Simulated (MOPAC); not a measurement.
**Excited-state calculation, with input and output: C$_{2}$H$_{5}$BF$_{2}$Si (part 1 of 2)**

C$_{2}$H$_{5}$BF$_{2}$Si, SMILES F[Si]1(F)BCC1, computed with INDO/S, RHF, COSMO solvent methanol (MOPAC 23.2.5).

The geometry was optimised with PM6.

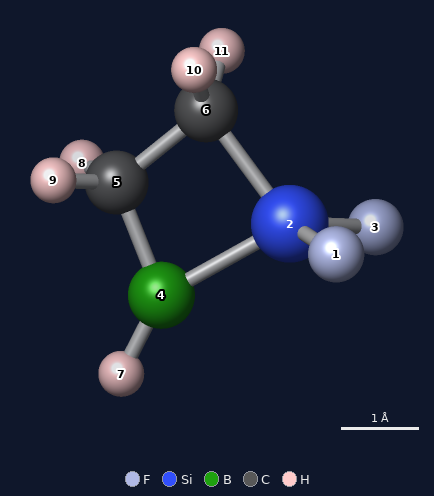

Fig. 1: The input geometry (ball-and-stick view, seen at a tilt; atoms are numbered from 1 in the order of the input). Bond lengths as drawn: B–C 1.59 Å, B–H 1.18 Å, B–Si 1.98 Å, C–C 1.55 Å, C–H 1.11 Å, C–Si 1.84 Å and F–Si 1.58 Å.

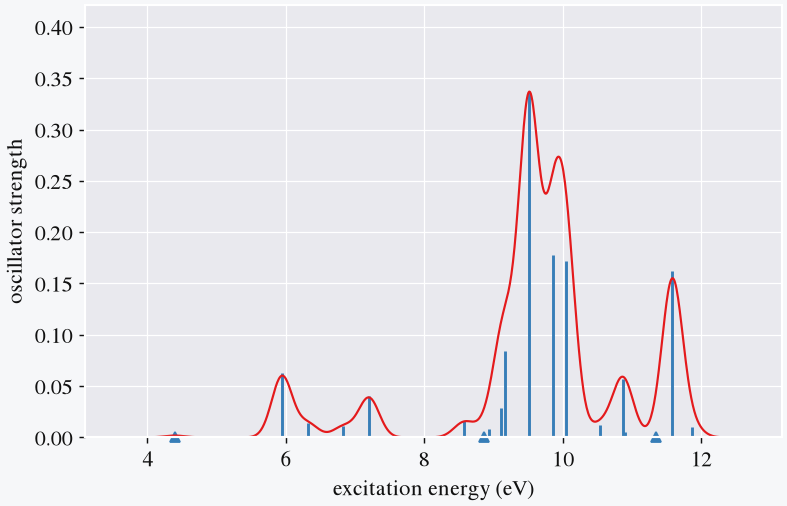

Fig. 2: Computed excitations as sticks (degenerate states added up, dark ones marked on the axis), with a Gaussian envelope of 0.35 eV full width at half maximum, scaled to the tallest. Of the 19 states the lowest lies at 4.40 eV (f = 0.002); the strongest line is at 9.51 eV, or 130 nm (f = 0.337).

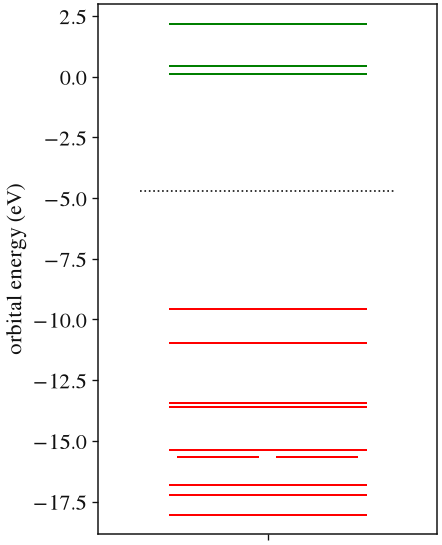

Fig. 3: Orbital energies near the frontier; the dotted line parts filled from empty levels, and levels within 0.02 eV of each other stand side by side. Highest filled −9.55 eV, lowest empty 0.11 eV, 9.66 eV apart.

The input and output of the run follow.

**Input file (job.mop)**
```
MAXCI=100 C.I.=10 WRTCI=20 1SCF N**2=1.766 CIS EPS=32.6 INDO AUX(PRECISION=6) THREADS=1
C2H5BF2Si excited

F      2.333178 +1    -0.983914 +1     0.307352 +1
Si     0.755712 +1    -1.024121 +1     0.236544 +1
F      0.237645 +1    -2.508357 +1     0.398742 +1
B     -0.156708 +1     0.304111 +1     1.382355 +1
C     -0.642426 +1     0.860244 +1    -0.022919 +1
C     -0.018353 +1    -0.044641 +1    -1.117073 +1
H     -0.362614 +1     0.687404 +1     2.475069 +1
H     -1.749979 +1     0.857430 +1    -0.051045 +1
H     -0.335107 +1     1.919703 +1    -0.121981 +1
H      0.655279 +1     0.498449 +1    -1.805242 +1
H     -0.770391 +1    -0.551900 +1    -1.749465 +1
```

Launched with:
```bash
mopac job.mop
```

**Log**
```
MOPAC v23.2.5
INDO CALCULATION RESULTS

 *  INDO       - The INDO Hamiltonian to be used
 *  MAXCI =  100 maximum CI states computed
 *  WRTCI =   20 maximum CI states printed
 *  CIS        - C.I. USES 1 ELECTRON EXCITATIONS ONLY
 *  C.I.=10    - 10 M.O.S TO BE USED IN C.I.
 *  EPS=32.6   - USE COSMO IMPLICIT SOLVATION MODEL
 *  N**2=1.766 - USED IN COSMO-CI
 *  1SCF       - DO 1 SCF AND THEN STOP
 *  THREADS=1  - MULTI-THREADING NOT USED
 *  AUX        - OUTPUT AUXILIARY INFORMATION
 *  WARNING: Specified print options may not behave as expected with INDO
MAXCI=100 C.I.=10 WRTCI=20 1SCF N**2=1.766 CIS EPS=32.6 INDO AUX(PRECISION=6) THREADS=1
 C2H5BF2Si excited

   ATOM   CHEMICAL          X               Y               Z
  NUMBER   SYMBOL      (ANGSTROMS)     (ANGSTROMS)     (ANGSTROMS)

     1       F          2.33317800  *  -0.98391400  *   0.30735200  *
     2      Si          0.75571200  *  -1.02412100  *   0.23654400  *
     3       F          0.23764500  *  -2.50835700  *   0.39874200  *
     4       B         -0.15670800  *   0.30411100  *   1.38235500  *
     5       C         -0.64242600  *   0.86024400  *  -0.02291900  *
     6       C         -0.01835300  *  -0.04464100  *  -1.11707300  *
     7       H         -0.36261400  *   0.68740400  *   2.47506900  *
     8       H         -1.74997900  *   0.85743000  *  -0.05104500  *
     9       H         -0.33510700  *   1.91970300  *  -0.12198100  *
    10       H          0.65527900  *   0.49844900  *  -1.80524200  *
    11       H         -0.77039100  *  -0.55190000  *  -1.74946500  *

          CARTESIAN COORDINATES

    NO.       ATOM           X           Y           Z

     1         F          2.3332     -0.9839      0.3074
     2        Si          0.7557     -1.0241      0.2365
     3         F          0.2376     -2.5084      0.3987
     4         B         -0.1567      0.3041      1.3824
     5         C         -0.6424      0.8602     -0.0229
     6         C         -0.0184     -0.0446     -1.1171
     7         H         -0.3626      0.6874      2.4751
     8         H         -1.7500      0.8574     -0.0510
     9         H         -0.3351      1.9197     -0.1220
    10         H          0.6553      0.4984     -1.8052
    11         H         -0.7704     -0.5519     -1.7495

           Empirical Formula: C2 H5 F2 Si B  =    11 atoms

      MOLECULAR POINT GROUP   :   Cs

      RHF CALCULATION, NO. OF DOUBLY OCCUPIED LEVELS = 17

 Summary of symmetry occupancy in each shell:

 SHELL
    1   17
    v   12
 TOTAL  29

                     MOLECULAR ORBITALS

    ROOT NO.    1           2           3           4           5           6

           -44.45103   -42.66247   -38.01119   -25.90260   -21.20477   -19.03787

  S  F   1   0.62310     0.65905    -0.11406    -0.03251    -0.10582     0.15543
 PX  F   1  -0.09787    -0.08618     0.00547    -0.01760    -0.14929     0.39714
 PY  F   1  -0.01448     0.01474     0.02558     0.00562     0.09908    -0.13530
 PZ  F   1  -0.00340    -0.00614    -0.00944    -0.04815     0.02685     0.04664

  S Si   2   0.36596     0.00178     0.16951     0.07714     0.38700     0.00474
 PX Si   2   0.11276     0.28309    -0.14616    -0.01689    -0.14041    -0.24225
 PY Si   2  -0.15664     0.20417     0.19570     0.01241     0.19546    -0.18198
 PZ Si   2   0.01711    -0.01205    -0.08769    -0.18564     0.05293     0.00858

  S  F   3   0.62940    -0.65298    -0.11645    -0.03204    -0.10596    -0.16186
 PX  F   3   0.04368    -0.01153    -0.02659    -0.00266    -0.04691     0.00051
 PY  F   3   0.08912    -0.08522     0.00238     0.01618     0.17479     0.43330
 PZ  F   3  -0.00967     0.01035    -0.00807    -0.04890     0.02222    -0.06911

  S  B   4   0.06267     0.00017     0.22901    -0.27411     0.37738    -0.01177
 PX  B   4   0.01891     0.01976    -0.02753     0.07684     0.07918    -0.08900
 PY  B   4  -0.02842     0.01393     0.02537    -0.09885    -0.11336    -0.06841
 PZ  B   4  -0.03271    -0.00080    -0.17216     0.07358    -0.07622    -0.00060

  S  C   5   0.06472    -0.00073     0.55002    -0.40006    -0.17326     0.00336
 PX  C   5   0.01231     0.01041     0.06940     0.10389     0.23221    -0.27289
 PY  C   5  -0.01721     0.00805    -0.09758    -0.15210    -0.30422    -0.20185
 PZ  C   5  -0.00627    -0.00045    -0.06586    -0.19632     0.19943     0.00853

  S  C   6   0.09341    -0.00026     0.51293     0.48868    -0.05647    -0.00177
 PX  C   6   0.00990     0.02363    -0.05303     0.05710     0.11889    -0.30882
 PY  C   6  -0.01241     0.01703     0.07902    -0.08776    -0.14546    -0.22635
 PZ  C   6   0.02613    -0.00117     0.12544    -0.18791     0.28470     0.01741

  S  H   7   0.01026     0.00019     0.04597    -0.13202     0.14863    -0.01193

  S  H   8   0.02338    -0.00652     0.22184    -0.25576    -0.25142     0.21881

  S  H   9   0.02318     0.00587     0.22186    -0.25670    -0.25763    -0.21335

  S  H  10   0.03664     0.01457     0.20347     0.30762    -0.15180    -0.24671

  S  H  11   0.03683    -0.01465     0.20316     0.30750    -0.15215     0.24015

    ROOT NO.    7           8           9          10          11          12

           -18.82236   -18.04097   -17.24468   -16.82091   -15.67256   -15.65357

  S  F   1   0.20697     0.05022     0.10424    -0.00200    -0.01848     0.00066
 PX  F   1   0.52414     0.16739     0.43461    -0.04411    -0.15416    -0.03529
 PY  F   1   0.20273     0.01584    -0.12196     0.03847     0.61218     0.11880
 PZ  F   1  -0.00046     0.08386     0.00340     0.61249    -0.07530     0.70072

  S Si   2  -0.23671    -0.11776    -0.00028    -0.02409     0.04315     0.00233
 PX Si   2  -0.19218    -0.01603    -0.19547     0.00182     0.01111    -0.00312
 PY Si   2   0.25759     0.01149    -0.14119     0.01823    -0.00879    -0.00330
 PZ Si   2  -0.04276     0.08697     0.00902     0.32339     0.00725     0.00483

  S  F   3   0.20382     0.04134    -0.10320    -0.00135    -0.01550    -0.00285
 PX  F   3  -0.35642    -0.06192     0.01511     0.01194    -0.60534    -0.01195
 PY  F   3  -0.42935    -0.12114     0.45175     0.07745     0.34428    -0.05353
 PZ  F   3   0.03663     0.08948    -0.02030     0.62363     0.02878    -0.69375

  S  B   4  -0.03275     0.46506    -0.00457    -0.04155    -0.07869    -0.00537
 PX  B   4   0.00903    -0.06200     0.05296     0.09164     0.01781     0.03184
 PY  B   4  -0.02250     0.10983     0.03766    -0.12998    -0.02927     0.01767
 PZ  B   4  -0.09936     0.32906    -0.00765    -0.03122     0.00577    -0.00074

  S  C   5  -0.00397    -0.12897     0.00081     0.00014    -0.00792    -0.00044
 PX  C   5   0.12205    -0.06787     0.31913     0.03284    -0.12665     0.04015
 PY  C   5  -0.17647     0.09998     0.23215    -0.05848     0.16821     0.04486
 PZ  C   5  -0.02096     0.19423    -0.01779    -0.15393     0.03016    -0.00382

  S  C   6   0.00883     0.06614    -0.00037     0.02994    -0.04221    -0.00249
 PX  C   6  -0.02575     0.04182     0.26737    -0.13410     0.05351    -0.01328
 PY  C   6   0.03606    -0.08775     0.20140     0.17787    -0.07736    -0.01204
 PZ  C   6   0.17419    -0.36673    -0.00521    -0.04644    -0.12981    -0.00720

  S  H   7  -0.08376     0.52729    -0.00566    -0.08889    -0.05868    -0.00401

  S  H   8  -0.09080    -0.01222    -0.26566    -0.02335     0.10074    -0.03598

  S  H   9  -0.10046    -0.01492     0.26171    -0.02712     0.09885     0.04756

  S  H  10  -0.07442     0.19058     0.22140     0.03695     0.04435    -0.00963

  S  H  11  -0.06812     0.19915    -0.22632     0.03832     0.04241     0.01501

    ROOT NO.   13          14          15          16          17          18

           -15.38692   -13.62052   -13.42851   -10.98689    -9.55483     0.10655

  S  F   1   0.02372    -0.00258     0.00024     0.01557     0.04400    -0.09545
 PX  F   1   0.17916     0.08687    -0.03632    -0.06794    -0.16165     0.17384
 PY  F   1   0.70596    -0.09560     0.00334     0.01383     0.09253     0.01789
 PZ  F   1  -0.07046     0.18570    -0.03908    -0.22311     0.13810    -0.01449

  S Si   2   0.00148     0.09616     0.01143    -0.17900    -0.32974     0.56700
 PX Si   2  -0.04761    -0.06087    -0.00224     0.05427     0.14611    -0.01298
 PY Si   2  -0.03415     0.07505     0.01152    -0.04792    -0.22200     0.03453
 PZ Si   2   0.00206    -0.12396    -0.01598     0.44283    -0.35126     0.19894

  S  F   3  -0.02430    -0.00270    -0.00110     0.01544     0.04385    -0.09245
 PX  F   3   0.67686     0.07359     0.00846    -0.00481    -0.03023    -0.07142
 PY  F   3  -0.01650    -0.09556    -0.05428     0.05807     0.18638    -0.15188
 PZ  F   3   0.02937     0.16879     0.08051    -0.22415     0.13157    -0.00244

  S  B   4  -0.00349    -0.05572    -0.00645     0.17902    -0.07405    -0.48737
 PX  B   4   0.00671    -0.08859     0.09441     0.00137    -0.34382    -0.14138
 PY  B   4   0.00287     0.06753     0.08415    -0.03141     0.47198     0.32728
 PZ  B   4  -0.00029    -0.37177    -0.04292    -0.33973    -0.07057     0.02818

  S  C   5  -0.00044    -0.00947    -0.00137     0.05844     0.11628     0.11036
 PX  C   5  -0.01671    -0.11334     0.36012     0.15384     0.18829     0.05998
 PY  C   5  -0.00065     0.11282     0.28582    -0.18622    -0.24419    -0.08671
 PZ  C   5   0.00236     0.53917     0.03446     0.23722     0.17851     0.08798

  S  C   6  -0.00193    -0.02027    -0.00104    -0.09155     0.08571    -0.17763
 PX  C   6  -0.00077     0.32226    -0.36198    -0.23398    -0.05251    -0.10507
 PY  C   6  -0.00660    -0.36516    -0.32871     0.29455     0.07808     0.13505
 PZ  C   6  -0.00568    -0.19867     0.00085    -0.32342     0.11258    -0.13498

  S  H   7  -0.00282    -0.31765    -0.03100    -0.23053     0.12870     0.27475

  S  H   8   0.01408     0.08367    -0.34391    -0.13384    -0.15156    -0.03255

  S  H   9  -0.00514     0.01687     0.35106    -0.13195    -0.15833    -0.05228

  S  H  10  -0.00074     0.11998    -0.36504     0.15256    -0.02488     0.05578

  S  H  11   0.00461     0.04557     0.37664     0.15872    -0.02568     0.05561

    ROOT NO.   19          20          21          22          23          24

             0.43060     2.18478     3.37377     4.63286     5.44383     6.15494

  S  F   1  -0.01310     0.10071    -0.04319    -0.05850     0.04831    -0.17321
 PX  F   1   0.03840    -0.17692     0.07748     0.10480    -0.08440     0.30241
 PY  F   1  -0.02301    -0.04053     0.02135     0.02955    -0.02105    -0.03942
 PZ  F   1  -0.01029    -0.05835    -0.03234    -0.00891    -0.02304     0.02079

  S Si   2  -0.04844    -0.34446     0.09434     0.05771    -0.04811     0.00068
 PX Si   2   0.03878    -0.15882     0.09496     0.17649    -0.15134     0.65522
 PY Si   2   0.03086     0.24285    -0.10990    -0.23422     0.22283     0.48045
 PZ Si   2  -0.00994     0.41958     0.35832     0.12814     0.28564    -0.02877

  S  F   3   0.03034     0.10012    -0.04342    -0.05809     0.04756     0.17378
 PX  F   3   0.00460     0.08924    -0.04574    -0.06056     0.04430     0.05496
 PY  F   3   0.07181     0.15181    -0.06886    -0.08999     0.07137     0.29952
 PZ  F   3   0.00659    -0.06988    -0.02691    -0.00166    -0.02846    -0.03634

  S  B   4   0.03379    -0.41559     0.14100     0.03074     0.12308     0.00006
 PX  B   4   0.80241     0.04846    -0.25410     0.06801    -0.26256    -0.07878
 PY  B   4   0.54903    -0.09037     0.33904    -0.06996     0.37800    -0.05324
 PZ  B   4  -0.05127    -0.06630    -0.09516     0.23691     0.26248     0.00211

  S  C   5  -0.00969     0.09032    -0.41933     0.50320     0.12412     0.00001
 PX  C   5  -0.07547     0.01783    -0.06363    -0.10315    -0.00080     0.05618
 PY  C   5  -0.04286    -0.01378     0.08065     0.14562    -0.02339     0.04557
 PZ  C   5  -0.00308     0.13864    -0.04499     0.02969    -0.34091    -0.00526

  S  C   6   0.01470     0.24350     0.47304     0.26521    -0.24183    -0.00071
 PX  C   6   0.00888     0.17885    -0.01454     0.10139     0.20561     0.10523
 PY  C   6  -0.01512    -0.23925     0.02429    -0.14594    -0.27634     0.07869
 PZ  C   6   0.01063     0.07007     0.07263    -0.16537     0.13036    -0.00357

  S  H   7  -0.01960     0.38282    -0.14648    -0.15991    -0.33080     0.00056

  S  H   8   0.12536     0.00841     0.15478    -0.35257    -0.08487     0.06783

  S  H   9  -0.11490     0.01237     0.15464    -0.35873    -0.08217    -0.07080

  S  H  10  -0.00554    -0.08071    -0.25172    -0.22749     0.19888    -0.15789

  S  H  11  -0.00210    -0.08039    -0.25178    -0.22725     0.19464     0.15877

    ROOT NO.   25          26          27          28          29

             6.69334     6.98066     7.26507     8.21449     9.52738

  S  F   1   0.06681     0.05142    -0.00438    -0.06522     0.01506
 PX  F   1  -0.11847    -0.08381     0.00566     0.11000    -0.02470
 PY  F   1  -0.03002     0.00894    -0.00034     0.03239    -0.00695
 PZ  F   1   0.00567    -0.00318    -0.00063    -0.00888    -0.00467

  S Si   2   0.02209     0.00015     0.00018    -0.03934     0.00470
 PX Si   2  -0.24762    -0.20299     0.02142     0.27359    -0.06465
 PY Si   2   0.34091    -0.13704     0.02111    -0.35571     0.09020
 PZ Si   2  -0.14293     0.00729    -0.00165     0.19692     0.05542

  S  F   3   0.06899    -0.04857     0.00575    -0.06299     0.01457
 PX  F   3   0.06563    -0.01442     0.00278    -0.06423     0.01372
 PY  F   3   0.10721    -0.07787     0.00756    -0.09128     0.02037
 PZ  F   3  -0.00267     0.00722     0.00016    -0.00153    -0.00617

  S  B   4  -0.06088    -0.00119    -0.00140    -0.07965    -0.05007
 PX  B   4   0.00220    -0.01097    -0.03868     0.12149     0.00171
 PY  B   4   0.04103    -0.00605    -0.02882    -0.13631     0.01401
 PZ  B   4   0.51186     0.01086     0.00806     0.36306     0.20617

  S  C   5   0.00322    -0.00101    -0.00231     0.00702    -0.06724
 PX  C   5   0.12700     0.29004     0.48975     0.26927    -0.27142
 PY  C   5  -0.17216     0.21176     0.36203    -0.34643     0.38829
 PZ  C   5   0.27492    -0.01054    -0.01947     0.27495     0.41990

  S  C   6   0.09766     0.00007     0.00039    -0.01068     0.09801
 PX  C   6  -0.14848     0.45152    -0.33015     0.13091    -0.19355
 PY  C   6   0.17533     0.33538    -0.24036    -0.16096     0.29075
 PZ  C   6  -0.32567    -0.02168     0.01248     0.27497     0.52062

  S  H   7  -0.29159    -0.00582    -0.00287    -0.12910    -0.09737

  S  H   8   0.12122     0.28150     0.40833     0.23018    -0.16066

  S  H   9   0.13875    -0.27385    -0.40027     0.23355    -0.15922

  S  H  10  -0.20269    -0.40251     0.25557     0.14329     0.18563

  S  H  11  -0.21061     0.39883    -0.25700     0.14568     0.18596

 Reference determinate nber   1 is ALPHA 1 -  17
 SINGLE excitations FROM orbs  13 to  17 INTO orbs  18 to  22

 CI excitations=   26:        = 26
 The lowest   26 spin-adapted configurations of multiplicity=  1
     sym   eV   cm**-1 -dets- dipole oscilator X FRAG ....Excitations named from first reference determinate
                       tot  #  Debye  strength
```

Timing: the MOPAC run behind this (11 atoms in its input) needed 0.04 s of wall time on one thread of Arm Neoverse N1. The host was shared with other jobs, which can slow a run.
